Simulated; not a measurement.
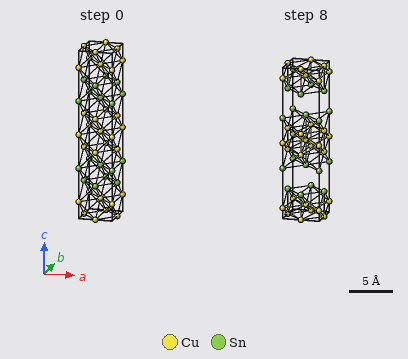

The structure of a crystal of Cu$_{3}$Sn$_{2}$ (a generated structure, set up in Fmmm) (coarse preliminary run) before (left) and after (right) a relaxation, at one scale.

Style: ball-and-stick. Shown: the conventional cell (4 times the calculation's cell), slightly off an axis. Lengths and directions refer to the drawn axes.

These are results of an electronic-structure code, DFT PBE, scalar-relativistic, plane waves, PAW, not measurements. Settings: plane-wave cutoff 420 eV; k-point mesh 6 × 6 × 6; occupations gaussian; smearing width 0.1 eV; no spin polarisation; cell and atoms relaxed; force threshold 0.04 eV/Å; at most 70 steps.

Question: Summarise the run.

Answer: Over 7 accepted moves (8 points after the start) the energy falls by 521 meV per atom. The largest force component goes from 3.5 to 0.015 eV/Å. Pressure: 1.15 GPa at the start and 0.06 GPa at the end. The SCF was repeated once at an unchanged geometry on a basis and grid sized afresh for the cell, which shifted the energy by 0.1 meV per atom at most. The largest moves relative to the cell, 0.61 Å, are those of Sn atoms. By element the largest moves are Sn 0.61 Å, Cu 0.55 Å. The volume changes by −4.9 %, with a 4.068 → 4.432 Å (+8.9 %), b 4.567 → 4.436 Å (−2.9 %), c 20.340 → 18.284 Å (−10.1 %). Near-neighbour distances that change, for instance: Cu–Cu 4.068 → 2.551 Å, Cu–Sn 4.068 → 3.042 Å, Sn–Sn 2.877 → 3.776 Å, Sn–Sn 3.058 → 3.777 Å. New bonds form, among them: Cu–Cu (4.07 → 2.55 Å). Bonds break, among them: Sn–Sn (2.88 → 3.78 Å). The space group (tolerance 0.01 Å) goes from Fmmm (No. 69) to I4/mmm (No. 139).

The PBE cell relaxation behind this (5 atoms in its input) took 4.7 min of wall time on one thread of Intel Xeon at 2.5 GHz (Skylake/Cascade Lake), with a peak memory of 0.52 GiB. The command was `dft run input.yaml --threads 1 --pin off --max-ram 2560MiB --backend cpu --events-out ev --progress --plain --runs-dir out`. The host was shared, and the program was a development build.
